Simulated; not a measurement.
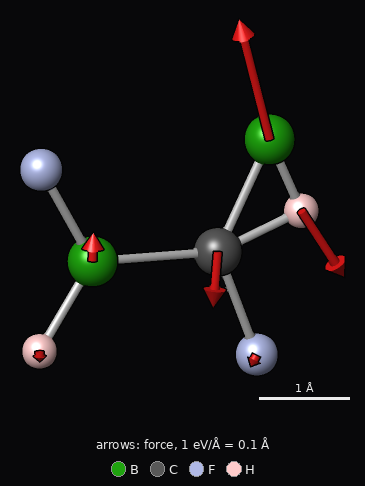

Starting geometry of CH$_{2}$B$_{2}$F$_{2}$ with the computed forces as red arrows. Style: ball-and-stick. Shown at a tilt.

The run was meant to prepare an end point of a later path (hydrogen shift) calculation, from a guessed geometry; whether the relaxed structure still is that end point isn't judged here.

These are results of RKS PBE-D4/def2-SVP, not measurements. Settings: no spin polarisation; force threshold 0.02 eV/Å; at most 50 steps.

**What follows when this structure is relaxed?**

It isn't relaxed: the largest force vector, on a B atom, is 15.48 eV/Å. The final displacements run against the starting forces (cosine between the two patterns −0.31). The atom that moves furthest after the best rigid fit is an H atom (1.19 Å). Largest moves by element: H 1.19 Å, B 1.12 Å, F 0.39 Å, C 0.12 Å. Among the contacts that change: B–H 0.984 → 2.162 Å, B–C 1.395 → 1.600 Å, C–F 1.365 → 1.411 Å, B–H 1.171 → 1.215 Å. Bonds break: B–H (0.98 → 2.16 Å). Among the angles between lasting bonds that change: B–C–H 44.6° → 103.8°, B–C–H 158.3° → 109.7°, B–C–F 132.1° → 98.9°. After 18 geometry steps the energy has fallen by 110.1 kcal/mol. Largest force component: 15 eV/Å at the start, 0.016 eV/Å at the end. Cost: 42 s on 1 thread of Intel(R) Xeon(R) Platinum 8259CL CPU @ 2.50GHz (Skylake/Cascade Lake) (shared host), peak memory 0.17 GiB.
